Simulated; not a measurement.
## Ga2STe monolayer: dipole of the cell against applied field, fitted and tested on a withheld row

System: Ga2STe monolayer, 1 Te, 2 Ga and 1 S in the cell. Cell as run: a = 3.837, b = 3.837, c = 22.740 Å, angles 90.0, 90.0, 120.0°, 4 atoms. From the study “Ga2STe monolayer in a perpendicular field”.

Method: plane-wave DFT, r2SCAN-D4, built-in PAW; response to a field along the normal, atoms held. The program's warnings: xc potential rough in thin density. Semilocal functionals give gaps that are too small, and excitons are not included. Spin-orbit coupling is left out, which matters for the bands of elements this heavy.

The table, with one value held back:

```
applied field (V/Å)  dipole of the cell (e·Å)
               -0.2                         ?
               -0.1                   -0.0872
                  0                   -0.0398
                0.1                    0.0076
                0.2                    0.0550
               0.35                    0.1263
```

**Question.** Fit the rows given and predict the dipole of the cell at applied field = -0.2 V/Å.

**Law.** In a weak field the induced dipole is proportional to the field, so the points should lie on a straight line whose intercept is the permanent dipole. In symbols, p = c0 + c1 F, with dipole of the cell in e·Å.

**Fit.** Least squares on 5 rows: the means are 0.11 for F and 0.01238 for the value; the sums about the means are Sxx = 0.122 and Sxy = 0.057876. So c1 = Sxy/Sxx = 0.474393 and c0 = 0.01238 − c1 × 0.11 = -0.039803.

```
applied field (V/Å)  computed       fit  computed − fit
               -0.1   -0.0872  -0.08724         0.00004
                  0   -0.0398  -0.03980         0.00000
                0.1    0.0076   0.00764        -0.00004
                0.2    0.0550   0.05508        -0.00008
               0.35    0.1263   0.12623         0.00007
```

The slope, 0.474 e Å²/V, is the response of the cell; times 14.40 eV Å it is a polarisability volume α of 6.83 Å³. Over the cell's area of 12.75 Å², 4πα/A = 6.73 Å, which in a slab model is d (1 − 1/ε).

**Prediction.** At applied field = -0.2 V/Å the law predicts -0.13468 e·Å. The computed value is -0.1345 e·Å, 0.00018 above the prediction (0.1 % of it). The row lies beyond the fitted rows, so this is an extrapolation. The miss is 3.5 times the rms residual of the fit, 0.00005.

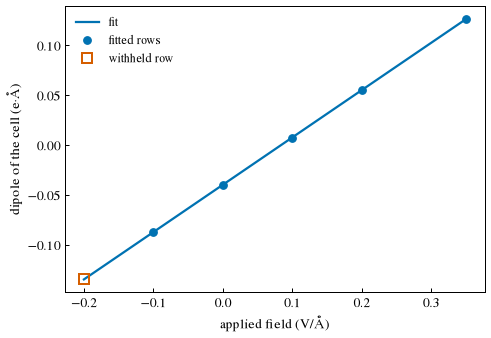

The rows, the fitted law and the withheld row.

Wall times in the study that this comes from, which may hold more runs than are used here (r2SCAN-D4, Ga2TeS, 4 atoms, k-mesh 12×12×1, cutoff 500 eV), all on 4 threads of Intel Xeon Platinum 8488C (Sapphire Rapids), shared host:

| run | runs | wall time |
| --- | --- | --- |
| SCF, bands and DOS | 2 | 20 to 22 s each |
| SCF and bands | 4 | 12 to 13 s each |

[Logs are printed without paths, hosts, clocks, repeated set-up lines and the standing remarks that a program may print on its own settings, such as how far it seeks lower states.]

[Hosts, paths, dates, database ids (printed as entryN), source tags and the programs' standing remarks are cut or masked in the printed files.]

[Maps of the electrostatic potential energy from the program leave out the sawtooth potential of an applied field or a dipole correction, so their vacuum need not be flat; planar profiles and work functions include it.]
